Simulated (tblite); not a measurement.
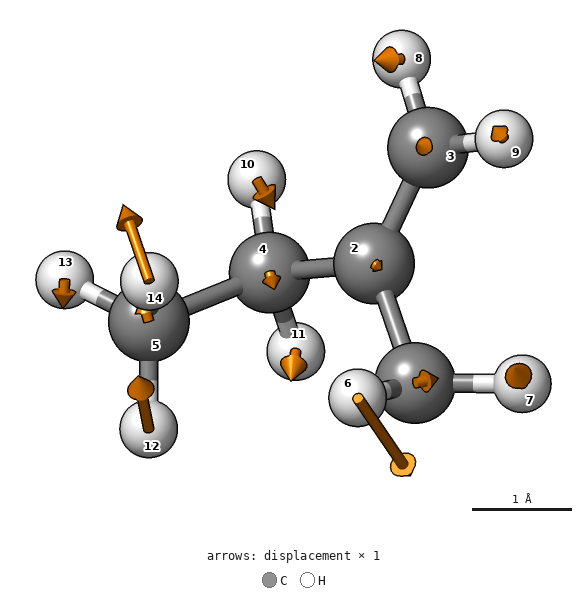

A relaxation of C5H9 (multiplicity 2). The starting structure is drawn; orange arrows show the displacements, at their true length. The two geometries are superimposed by the best rigid fit.

Style: ball-and-stick. Shown at a tilt.

All numbers below come from tblite 0.8.0, GFN2-xTB geometry optimisation, gas phase. 

What did the optimiser do to the structure, and how much energy did it gain?

An H atom moves most after the best rigid fit: 1.64 Å. Largest moves by element: H 1.64 Å, C 0.29 Å. Among the contacts that change: C–C 1.503 → 1.376 Å, C–C 1.319 → 1.376 Å, C–H 1.127 → 1.088 Å, C–H 1.104 → 1.075 Å. Among the angles between lasting bonds that change: C–C–H 110.7° → 121.2°, C–C–H 113.1° → 121.5°, C–C–H 104.3° → 110.6°. Among other motions, groups turn about C–C by about 30°, C–C by about 25°. Over 103 geometry steps the energy falls by 1.235 eV.

Time and hardware: the GFN2-xTB geometry optimisation behind this (14 atoms in its input) took 0.35 s of wall time on one thread of Arm Neoverse V2, with a peak memory of 0.18 GiB. The host was shared, so the time is rough.
